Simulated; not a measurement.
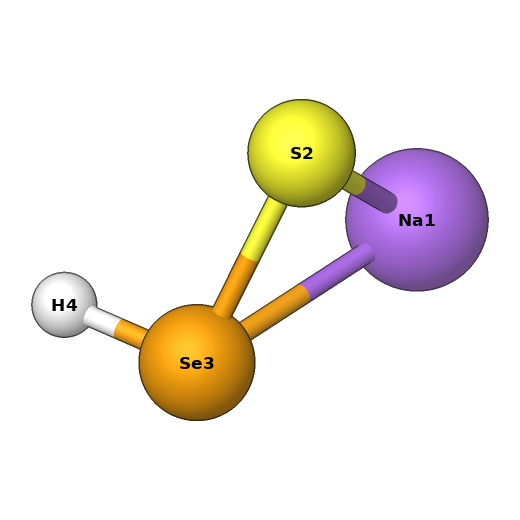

Atoms carry their numbers in the input. The computed structure is the end point of a PBE0-D4/def2-TZVP optimisation. No frequency run is at hand to confirm it as a minimum.

Question: How are the neighbours of atom 3 arranged?

Answer: Se3 has 3 neighbours (Na1 at 2.85, S2 at 2.22, H4 at 1.48 Å); the arrangement is trigonal pyramidal.

Cost: the PBE0-D4/def2-TZVP relaxation behind this (4 atoms in its input) took 18 s of wall time on 2 threads of Intel Xeon 6975P-C. The host was shared, so the time is rough. The program was a development build.
